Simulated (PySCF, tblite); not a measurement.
# C4H6: protonation, NMR shifts, part 2 of 3

tblite 0.8.0 and PySCF 2.14.0. Atoms count from 0. The steps go on from the part before.

## 9. Geometry optimisation at PBE0-D3(BJ)/def2-SVP

This step treats C4H7+, `C=[C+]CC`.

What the job is given:

```
{"job": {"xc": "PBE0", "basis": "def2-SVP", "d3": "d3bj", "grid": 1, "kind": "geom"}, "charge": 1, "multiplicity": 1}
C      2.307512    -0.159040     0.292499
C      1.073695    -0.400601     0.220884
C     -0.292460    -0.627208     0.133668
C     -1.170080     0.578307    -0.201544
H      2.995842    -0.223362    -0.545664
H     -0.609325    -1.099396     1.081573
H     -0.446448    -1.447358    -0.591163
H     -2.210744     0.270540    -0.237512
H     -0.900814     0.997040    -1.167465
H     -1.067438     1.356508     0.550010
H      2.825305     0.125587     1.204142
```

Standard output:

```text
step   0  E = -155.96009396  max force = 0.017714
step   1  E = -155.96330848  max force = 0.003637
step   2  E = -155.96335157  max force = 0.000172
step   3  E = -155.96335297  max force = 0.000089
optimisation converged
```

Run time: 14 s. Hardware: 1 thread of Arm Neoverse N1, shared host; peak memory 0.39 GiB.

Relaxation path:

| step | energy from step 0 (eV) | largest force component (eV/Å) |
| --- | --- | --- |
| 0 | 0.0000 | 0.9109 |
| 1 | -0.0875 | 0.1870 |
| 2 | -0.0886 | 0.0088 |
| 3 | -0.0887 | 0.0046 |

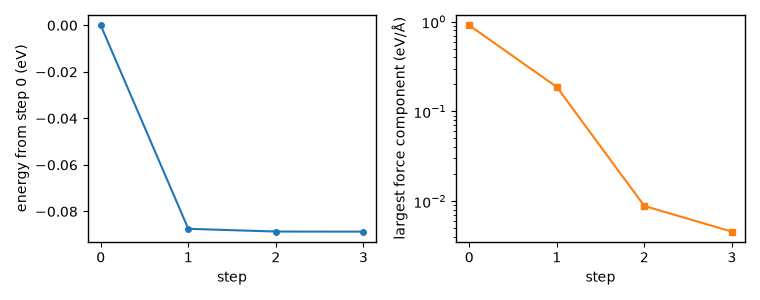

Energy and force, step by step.

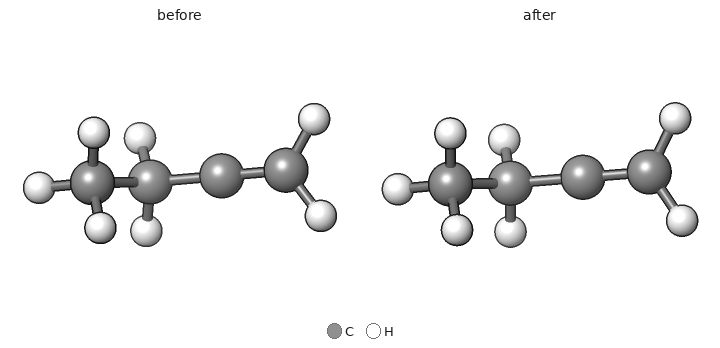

Before and after, at one scale.

Distances of close pairs at the start and the end, largest changes first:

| bond | before (Å) | after (Å) | change (Å) |
| --- | --- | --- | --- |
| C0–H10 | 1.086 | 1.103 | +0.017 |
| C0–H4 | 1.086 | 1.103 | +0.017 |
| C0–C1 | 1.259 | 1.276 | +0.016 |
| C1–C2 | 1.388 | 1.402 | +0.015 |
| C2–H5 | 1.105 | 1.120 | +0.015 |
| C2–H6 | 1.105 | 1.119 | +0.014 |
| C3–H7 | 1.086 | 1.098 | +0.012 |
| C3–H8 | 1.087 | 1.098 | +0.011 |

The end geometry stands in the next job.

| at the end point | value |
| --- | --- |
| point group (found at 0.08 Å tolerance) | Cs |
| rotational constants (GHz, main isotopes) | 27.588, 4.094, 3.828 |

## 10. Harmonic vibrations (C4H7+, C=[C+]CC, multiplicity 1): PBE0-D3(BJ)/def2-SVP

What the job is given:

```
{"job": {"xc": "PBE0", "basis": "def2-SVP", "d3": "d3bj", "grid": 2, "kind": "hessian"}, "charge": 1, "multiplicity": 1}
C      2.353967    -0.182554     0.308122
C      1.094005    -0.359397     0.216006
C     -0.288861    -0.571436     0.119828
C     -1.210742     0.594951    -0.214667
H      3.005087    -0.288464    -0.576487
H     -0.538849    -1.094879     1.078057
H     -0.377910    -1.443761    -0.576157
H     -2.247000     0.234012    -0.239888
H     -0.966375     1.018846    -1.197687
H     -1.136074     1.385425     0.543812
H      2.820789     0.079486     1.272976
```

Standard output:

```text
coarse grid: 8688 points
cycle   1  E = -155.9044306549  dE =  5.741e-01  |g| = 3.495e-01  |ddm| = 3.290e+00
cycle   2  E = -155.8613509852  dE =  4.308e-02  |g| = 5.503e-01  |ddm| = 9.672e-01
cycle   3  E = -155.9376340334  dE = -7.628e-02  |g| = 6.882e-02  |ddm| = 4.688e-01
cycle   4  E = -155.9387463571  dE = -1.112e-03  |g| = 3.327e-02  |ddm| = 9.349e-02
cycle   5  E = -155.9390381843  dE = -2.918e-04  |g| = 4.610e-03  |ddm| = 2.984e-02
cycle   6  E = -155.9390431242  dE = -4.940e-06  |g| = 2.134e-03  |ddm| = 6.742e-03
final grid: 82440 points
cycle   7  E = -155.9633620401  dE = -1.209e-05  |g| = 5.873e-03  |ddm| = 1.949e-02
cycle   8  E = -155.9633573555  dE =  4.685e-06  |g| = 7.205e-03  |ddm| = 1.171e-02
cycle   9  E = -155.9633711540  dE = -1.380e-05  |g| = 1.239e-03  |ddm| = 6.881e-03
cycle  10  E = -155.9633715495  dE = -3.955e-07  |g| = 1.956e-04  |ddm| = 1.121e-03
cycle  11  E = -155.9633715592  dE = -9.729e-09  |g| = 5.089e-05  |ddm| = 2.086e-04
cycle  12  E = -155.9633715600  dE = -7.421e-10  |g| = 8.824e-06  |ddm| = 6.226e-05
cycle  13  E = -155.9633715600  dE = -2.285e-11  |g| = 1.810e-06  |ddm| = 1.257e-05
converged SCF energy = -155.9633715600

mode    cm-1
  1    -156.9
  2     197.4
  3     198.2
  4     291.2
  5     510.7
  6     528.1
  7     792.6
  8     828.0
  9     856.0
 10    1005.3
 11    1038.9
 12    1084.6
 13    1195.1
 14    1219.7
 15    1227.0
 16    1329.4
 17    1401.7
 18    1464.3
 19    1465.7
 20    1966.7
 21    2946.9
 22    2959.7
 23    3091.6
 24    3099.8
 25    3185.2
 26    3201.9
 27    3205.5
ZPE 241.933  H(298)-E 259.719  G(298)-E 169.094 kJ/mol  S 303.96 J/(mol K)
```

Wall time 2.3 min (1 thread of Arm Neoverse N1, shared host); peak memory 1.4 GiB.

Zero-point energy 241.93 kJ/mol (xTB gave 234.95). The log holds an imaginary mode, so this geometry is no minimum and the value is not that of one.

## 11. Relaxing the molecule at PBE0-D3(BJ)/def2-SVP

This step treats C₄H₇+, `C=[C+]CC`.

What the job is given:

```
{"job": {"xc": "PBE0", "basis": "def2-SVP", "d3": "d3bj", "grid": 1, "kind": "geom"}, "charge": 1, "multiplicity": 1}
C      2.352515    -0.179734     0.322176
C      1.095314    -0.362184     0.202604
C     -0.287431    -0.574262     0.106200
C     -1.210823     0.594972    -0.214475
H      2.989415    -0.140015    -0.591224
H     -0.476098    -1.017229     1.132306
H     -0.451616    -1.494658    -0.509147
H     -2.253266     0.247330    -0.175628
H     -1.010895     0.976408    -1.227037
H     -1.085404     1.414220     0.508784
H      2.833170    -0.062384     1.318788
```

Standard output:

```text
step   0  E = -155.96330110  max force = 0.006081
step   1  E = -155.96049771  max force = 0.030436
step   2  E = -155.96281219  max force = 0.013452
step   3  E = -155.96337942  max force = 0.002609
step   4  E = -155.96340616  max force = 0.000810
step   5  E = -155.96342188  max force = 0.000583
step   6  E = -155.96343522  max force = 0.001002
step   7  E = -155.96346239  max force = 0.001502
step   8  E = -155.96352229  max force = 0.001987
step   9  E = -155.96357745  max force = 0.002040
step  10  E = -155.96366310  max force = 0.001365
step  11  E = -155.96371970  max force = 0.000950
step  12  E = -155.96372891  max force = 0.001007
step  13  E = -155.96373603  max force = 0.000446
optimisation converged
```

Wall time 47 s (1 thread of Arm Neoverse N1, shared host); peak memory 0.47 GiB.

Along the way: (the energy doesn't fall at every step)

| step | energy from step 0 (eV) | largest force component (eV/Å) |
| --- | --- | --- |
| 0 | 0.0000 | 0.3127 |
| 1 | 0.0763 | 1.5651 |
| 2 | 0.0133 | 0.6917 |
| 3 | -0.0021 | 0.1342 |
| 4 | -0.0029 | 0.0417 |
| 5 | -0.0033 | 0.0300 |
| 6 | -0.0036 | 0.0515 |
| 7 | -0.0044 | 0.0772 |
| 8 | -0.0060 | 0.1022 |
| 9 | -0.0075 | 0.1049 |
| 10 | -0.0099 | 0.0702 |
| 11 | -0.0114 | 0.0489 |
| 12 | -0.0116 | 0.0518 |
| 13 | -0.0118 | 0.0229 |

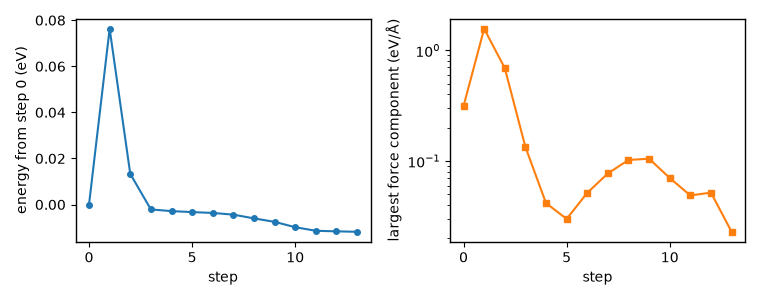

Energy and force, step by step.

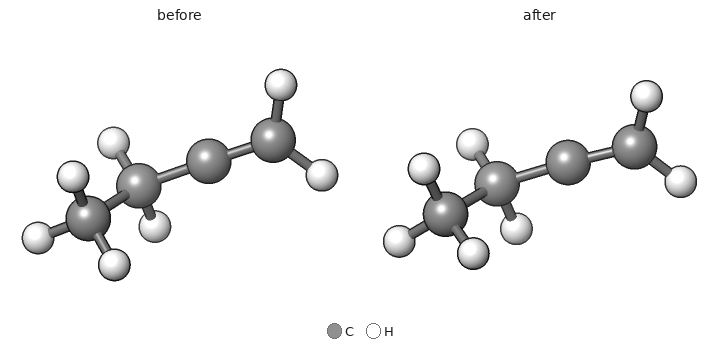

Before and after, at one scale.

Distances of close pairs at the start and the end, largest changes first:

| bond | before (Å) | after (Å) | change (Å) |
| --- | --- | --- | --- |
| C2–H6 | 1.119 | 1.108 | -0.011 |
| C0–H10 | 1.113 | 1.102 | -0.011 |
| C0–H4 | 1.114 | 1.104 | -0.010 |
| C1–C2 | 1.402 | 1.398 | -0.004 |
| C2–H5 | 1.133 | 1.136 | +0.003 |
| C3–H9 | 1.100 | 1.098 | -0.002 |
| C3–H7 | 1.100 | 1.097 | -0.002 |
| C3–H8 | 1.100 | 1.099 | -0.002 |

The next job starts from the end point, and lists it.

| at the end point | value |
| --- | --- |
| point group (found at 0.08 Å tolerance) | C1 |
| rotational constants (GHz, main isotopes) | 27.943, 4.092, 3.826 |

## 12. Harmonic vibrations (C₄H₇+, C=[C+]CC, multiplicity 1): PBE0-D3(BJ)/def2-SVP

What the job is given:

```
{"job": {"xc": "PBE0", "basis": "def2-SVP", "d3": "d3bj", "grid": 2, "kind": "hessian"}, "charge": 1, "multiplicity": 1}
C      2.331532    -0.178530     0.445532
C      1.089482    -0.368874     0.216385
C     -0.282596    -0.582582     0.054178
C     -1.199847     0.579550    -0.314343
H      3.015929    -0.001482    -0.402281
H     -0.435422    -0.900650     1.134020
H     -0.470266    -1.532492    -0.484380
H     -2.240789     0.287245    -0.126474
H     -1.094517     0.808716    -1.383614
H     -0.970352     1.479633     0.270537
H      2.751784    -0.187531     1.463913
```

Standard output:

```text
coarse grid: 8688 points
cycle   1  E = -155.9054062301  dE =  5.785e-01  |g| = 3.451e-01  |ddm| = 3.279e+00
cycle   2  E = -155.8636785691  dE =  4.173e-02  |g| = 5.424e-01  |ddm| = 9.703e-01
cycle   3  E = -155.9380926791  dE = -7.441e-02  |g| = 6.535e-02  |ddm| = 4.691e-01
cycle   4  E = -155.9390783931  dE = -9.857e-04  |g| = 3.286e-02  |ddm| = 9.106e-02
cycle   5  E = -155.9393634924  dE = -2.851e-04  |g| = 4.660e-03  |ddm| = 2.967e-02
cycle   6  E = -155.9393685986  dE = -5.106e-06  |g| = 2.055e-03  |ddm| = 6.652e-03
final grid: 82440 points
cycle   7  E = -155.9637418486  dE = -1.384e-05  |g| = 5.810e-03  |ddm| = 2.124e-02
cycle   8  E = -155.9637377166  dE =  4.132e-06  |g| = 6.996e-03  |ddm| = 1.153e-02
cycle   9  E = -155.9637507198  dE = -1.300e-05  |g| = 1.194e-03  |ddm| = 6.746e-03
cycle  10  E = -155.9637510920  dE = -3.722e-07  |g| = 1.941e-04  |ddm| = 1.094e-03
cycle  11  E = -155.9637511013  dE = -9.224e-09  |g| = 5.681e-05  |ddm| = 2.170e-04
cycle  12  E = -155.9637511022  dE = -9.134e-10  |g| = 9.417e-06  |ddm| = 6.329e-05
cycle  13  E = -155.9637511022  dE = -2.331e-11  |g| = 1.968e-06  |ddm| = 1.363e-05
converged SCF energy = -155.9637511022

mode    cm-1
  1     150.1
  2     196.5
  3     293.0
  4     299.7
  5     463.1
  6     551.8
  7     785.1
  8     836.2
  9     860.2
 10     951.9
 11    1058.8
 12    1086.2
 13    1149.8
 14    1240.0
 15    1259.4
 16    1347.3
 17    1397.1
 18    1459.6
 19    1467.2
 20    1969.0
 21    2829.6
 22    3065.6
 23    3090.7
 24    3104.5
 25    3194.2
 26    3200.3
 27    3209.4
ZPE 242.341  H(298)-E 259.848  G(298)-E 169.948 kJ/mol  S 301.52 J/(mol K)
```

Run time: 2.3 min. Hardware: 1 thread of Arm Neoverse N1, shared host; peak memory 1.4 GiB.

Zero-point energy 242.34 kJ/mol (xTB gave 234.95).

## 13. Single point (C4H7+, C=[C+]CC, multiplicity 1): M06-2X/def2-TZVP

Geometry: PBE0-D3(BJ)/def2-SVP.

Settings changed since step 12:

```diff
@@ -1,2 +1,2 @@
-{"job": {"xc": "PBE0", "basis": "def2-SVP", "d3": "d3bj", "grid": 2, "kind": "hessian"}, "charge": 1, "multiplicity": 1}
+{"job": {"kind": "sp", "xc": "M06-2X", "basis": "def2-TZVP", "grid": 3}, "charge": 1, "multiplicity": 1}
 C      2.331532    -0.178530     0.445532
```

Standard output:

```text
coarse grid: 38024 points
cycle   1  E = -156.1986335571  dE =  7.953e-01  |g| = 3.649e-01  |ddm| = 2.330e+00
cycle   2  E = -156.1977806998  dE =  8.529e-04  |g| = 4.124e-01  |ddm| = 5.938e-01
cycle   3  E = -156.2382350930  dE = -4.045e-02  |g| = 6.245e-02  |ddm| = 2.784e-01
cycle   4  E = -156.2391167030  dE = -8.816e-04  |g| = 2.713e-02  |ddm| = 6.527e-02
cycle   5  E = -156.2393018970  dE = -1.852e-04  |g| = 4.039e-03  |ddm| = 2.251e-02
cycle   6  E = -156.2393081504  dE = -6.253e-06  |g| = 1.911e-03  |ddm| = 5.716e-03
final grid: 125128 points
cycle   7  E = -156.2400266133  dE = -5.629e-06  |g| = 1.364e-03  |ddm| = 1.861e-02
cycle   8  E = -156.2400265145  dE =  9.882e-08  |g| = 1.607e-03  |ddm| = 2.245e-03
cycle   9  E = -156.2400271600  dE = -6.455e-07  |g| = 1.755e-04  |ddm| = 1.050e-03
cycle  10  E = -156.2400271689  dE = -8.900e-09  |g| = 1.119e-04  |ddm| = 2.266e-04
cycle  11  E = -156.2400271724  dE = -3.464e-09  |g| = 2.089e-05  |ddm| = 9.663e-05
converged SCF energy = -156.2400271724
```

Run time: 19 s. Hardware: 1 thread of Arm Neoverse N1, shared host; peak memory 0.58 GiB.

## 14. Single point (C₄H₆): M06-2X/def2-TZVP in water

Geometry: PBE0-D3(BJ)/def2-SVP.

What the job is given:

```
{"job": {"kind": "sp", "xc": "M06-2X", "basis": "def2-TZVP", "grid": 3, "solvent": "water"}, "charge": 0, "multiplicity": 1}
C      2.306265     0.055658     0.060748
C      1.138500    -0.256508     0.138645
C     -0.274538    -0.607100     0.222456
C     -1.205519     0.509020    -0.247585
H      3.343050     0.327218    -0.007083
H     -0.509888    -0.880664     1.265354
H     -0.448436    -1.519566    -0.373410
H     -2.256769     0.195991    -0.164275
H     -1.006658     0.771744    -1.296842
H     -1.067884     1.417038     0.357474
```

Standard output:

```text
final grid: 115320 points
cycle   1  E = -155.9535558333  dE = -5.292e-04  |g| = 1.228e-02  |ddm| = 1.945e-01
cycle   2  E = -155.9535945667  dE = -3.873e-05  |g| = 9.001e-03  |ddm| = 4.031e-02
cycle   3  E = -155.9536146030  dE = -2.004e-05  |g| = 2.066e-03  |ddm| = 1.062e-02
cycle   4  E = -155.9536153492  dE = -7.462e-07  |g| = 1.599e-03  |ddm| = 4.873e-03
cycle   5  E = -155.9536160574  dE = -7.082e-07  |g| = 2.227e-04  |ddm| = 2.345e-03
cycle   6  E = -155.9536160689  dE = -1.153e-08  |g| = 5.261e-05  |ddm| = 3.850e-04
cycle   7  E = -155.9536160696  dE = -7.296e-10  |g| = 1.239e-05  |ddm| = 7.844e-05
converged SCF energy = -155.9536160696
```

Wall time 17 s (1 thread of Arm Neoverse N1, shared host); peak memory 0.61 GiB.

## 15. Single point (C₄H₇+, C=[C+]CC, multiplicity 1): M06-2X/def2-TZVP in water

Geometry: PBE0-D3(BJ)/def2-SVP.

What the job is given:

```
{"job": {"kind": "sp", "xc": "M06-2X", "basis": "def2-TZVP", "grid": 3, "solvent": "water"}, "charge": 1, "multiplicity": 1}
C      2.331532    -0.178530     0.445532
C      1.089482    -0.368874     0.216385
C     -0.282596    -0.582582     0.054178
C     -1.199847     0.579550    -0.314343
H      3.015929    -0.001482    -0.402281
H     -0.435422    -0.900650     1.134020
H     -0.470266    -1.532492    -0.484380
H     -2.240789     0.287245    -0.126474
H     -1.094517     0.808716    -1.383614
H     -0.970352     1.479633     0.270537
H      2.751784    -0.187531     1.463913
```

Standard output:

```text
final grid: 125128 points
cycle   1  E = -156.3364614631  dE = -7.910e-04  |g| = 1.515e-02  |ddm| = 2.730e-01
cycle   2  E = -156.3364786422  dE = -1.718e-05  |g| = 1.619e-02  |ddm| = 5.136e-02
cycle   3  E = -156.3365430494  dE = -6.441e-05  |g| = 2.178e-03  |ddm| = 1.115e-02
cycle   4  E = -156.3365447131  dE = -1.664e-06  |g| = 8.551e-04  |ddm| = 5.295e-03
cycle   5  E = -156.3365449679  dE = -2.548e-07  |g| = 1.869e-04  |ddm| = 1.668e-03
cycle   6  E = -156.3365449847  dE = -1.688e-08  |g| = 5.791e-05  |ddm| = 2.603e-04
cycle   7  E = -156.3365449877  dE = -2.919e-09  |g| = 2.638e-05  |ddm| = 1.249e-04
converged SCF energy = -156.3365449877
```

It took 19 s on 1 thread of Arm Neoverse N1, shared host; peak memory 0.64 GiB.

## 16. Protonation: M06-2X/def2-TZVP

This step combines the energies above: geometries from PBE0-D3(BJ)/def2-SVP, zero-point and thermal terms from PBE0-D3(BJ)/def2-SVP.

What the job is given:

```
{"job": {"kind": "pa", "geom": {"xc": "PBE0", "basis": "def2-SVP", "d3": "d3bj", "grid": 1}, "hess": 1, "level": {"xc": "M06-2X", "basis": "def2-TZVP", "grid": 3, "solvents": ["water"]}}, "charge": 0, "multiplicity": 1}
C      2.306265     0.055658     0.060748
C      1.138500    -0.256508     0.138645
C     -0.274538    -0.607100     0.222456
C     -1.205519     0.509020    -0.247585
H      3.343050     0.327218    -0.007083
H     -0.509888    -0.880664     1.265354
H     -0.448436    -1.519566    -0.373410
H     -2.256769     0.195991    -0.164275
H     -1.006658     0.771744    -1.296842
H     -1.067884     1.417038     0.357474
```

Output (the driver's rows laid out field by field):

```text
protonation site by site, M06-2X/def2-TZVP // PBE0-D3(BJ)/def2-SVP

row 1
  formula                 C4H7
  charge                  1
  multiplicity            1
  smiles                  C=[C+]CC
  kept                    yes
  pieces                  1
  point_group             C1
  atom                    0
  element                 C
  electronic              766.63
  enthalpy                751.55
  free_energy             723.05
  solution                water 961.79
  share_gas               1.0
  share_solution          water 1.0
```

Run time: 8.8 min. Hardware: 1 thread of Arm Neoverse N1, shared host; peak memory 0.64 GiB.

Energy given off on adding a proton (kJ/mol, gas phase, 298 K for the thermal columns):

| site | product | electronic | enthalpy | free energy |
| --- | --- | --- | --- | --- |
| C0 | C=[C+]CC | 766.6 | 751.5 | 723.0 |

Free energies in a continuum (kJ/mol, same sign; the bare proton is left unsolvated, so these are no solution acidities or basicities): water: C0 961.8.

## 17. NMR shifts: GIAO PBE0/pcSseg-1

Settings changed since step 16:

```diff
@@ -1,2 +1,2 @@
-{"job": {"kind": "pa", "geom": {"xc": "PBE0", "basis": "def2-SVP", "d3": "d3bj", "grid": 1}, "hess": 1, "level": {"xc": "M06-2X", "basis": "def2-TZVP", "grid": 3, "solvents": ["water"]}}, "charge": 0, "multiplicity": 1}
+{"job": {"kind": "nmr", "xc": "PBE0", "basis": "pcSseg-1", "pop": false}, "charge": 0, "multiplicity": 1}
 C      2.306265     0.055658     0.060748
```

With the program's defaults for keys left out, this is: GIAO PBE0/pcSseg-1 NMR shielding, non-relativistic, gas phase.

Standard output:

```text
coarse grid: 8064 points
cycle   1  E = -155.6909482514  dE =  2.822e-01  |g| = 3.479e-01  |ddm| = 2.817e+00
cycle   2  E = -155.6975380800  dE = -6.590e-03  |g| = 3.146e-01  |ddm| = 7.766e-01
cycle   3  E = -155.7237609830  dE = -2.622e-02  |g| = 2.717e-02  |ddm| = 3.061e-01
cycle   4  E = -155.7238476769  dE = -8.669e-05  |g| = 1.921e-02  |ddm| = 3.251e-02
cycle   5  E = -155.7239225232  dE = -7.485e-05  |g| = 8.345e-03  |ddm| = 1.690e-02
cycle   6  E = -155.7239385593  dE = -1.604e-05  |g| = 1.959e-03  |ddm| = 6.699e-03
cycle   7  E = -155.7239395649  dE = -1.006e-06  |g| = 1.657e-04  |ddm| = 1.640e-03
final grid: 77064 points
cycle   8  E = -155.7493326920  dE = -1.841e-05  |g| = 5.479e-03  |ddm| = 2.737e-02
cycle   9  E = -155.7493307177  dE =  1.974e-06  |g| = 6.188e-03  |ddm| = 9.580e-03
cycle  10  E = -155.7493401441  dE = -9.426e-06  |g| = 1.460e-03  |ddm| = 5.099e-03
cycle  11  E = -155.7493406693  dE = -5.251e-07  |g| = 2.244e-04  |ddm| = 1.051e-03
cycle  12  E = -155.7493406807  dE = -1.141e-08  |g| = 6.604e-05  |ddm| = 2.041e-04
cycle  13  E = -155.7493406818  dE = -1.111e-09  |g| = 7.775e-06  |ddm| = 6.726e-05
cycle  14  E = -155.7493406818  dE = -1.467e-11  |g| = 1.014e-06  |ddm| = 8.782e-06
converged SCF energy = -155.7493406818

GIAO shielding tensors (ppm)
atom      isotropic    diamagn.    paramagn.     s11        s22        s33       span
  0 C      110.632     257.666    -147.034     38.950     39.244    253.703    214.753
  1 C       96.010     263.592    -167.582     -7.761     -0.072    295.861    303.622
  2 C      169.761     245.672     -75.911    158.870    169.088    181.325     22.455
  3 C      168.658     246.720     -78.061    157.035    164.132    184.807     27.773
  4 H       29.481      32.774      -3.293     24.494     24.512     39.437     14.943
  5 H       29.126      27.821       1.306     23.934     28.235     35.210     11.276
  6 H       29.126      27.809       1.317     23.934     28.235     35.209     11.274
  7 H       30.306      28.413       1.893     26.050     27.512     37.355     11.305
  8 H       30.074      29.080       0.994     26.315     28.294     35.615      9.300
  9 H       30.075      29.087       0.988     26.314     28.296     35.614      9.300
```

Run time: 6.6 s. Hardware: 1 thread of Arm Neoverse N1, shared host; peak memory 0.48 GiB.

The references, computed at this level on geometries of the same kind, shield at (ppm): ¹H TMS 31.27, ¹³C TMS 184.4. Their shielding less the atom's gives the shift. The references are single molecules in the gas phase. Atoms listed in one row are averaged.

| atoms | environment | σ (ppm) | δ (ppm) | δ scaled to CDCl3 |
| --- | --- | --- | --- | --- |
| C1 | alkyne carbon | 96.0 | 88.4 | 85.3 |
| C0 | terminal alkyne carbon | 110.6 | 73.8 | 71.1 |
| C3 | methyl carbon | 168.7 | 15.7 | 14.8 |
| C2 | propargylic sp3 CH2 | 169.8 | 14.6 | 13.7 |
| H5, H6 | hydrogen on a propargylic sp3 CH2 | 29.13 | 2.14 | 2.25 |
| H4 | hydrogen on a terminal alkyne carbon | 29.48 | 1.79 | 1.91 |
| H7, H8, H9 | hydrogen on a methyl carbon | 30.15 | 1.12 | 1.27 |

The scaled column applies a straight-line fit of computed shieldings to shifts measured in CDCl3 (root-mean-square error 0.21 ppm for H, 2.0 ppm for C).

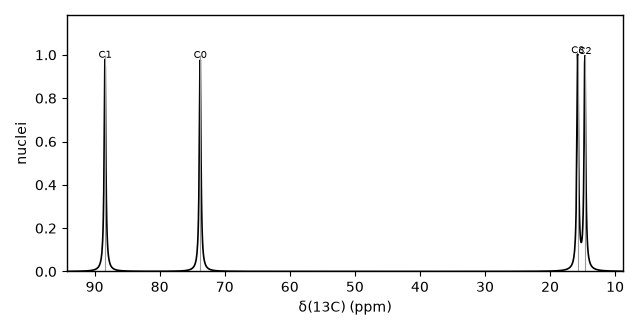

¹³C lines at the computed shifts, without couplings. Lines are broadened to a width of 0.30 ppm (Lorentzian).

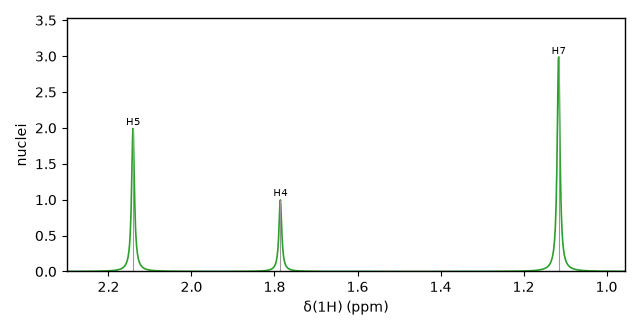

¹H lines at the computed shifts, without couplings. Lines are broadened to a width of 0.01 ppm (Lorentzian).

[end of part 2 of 3]
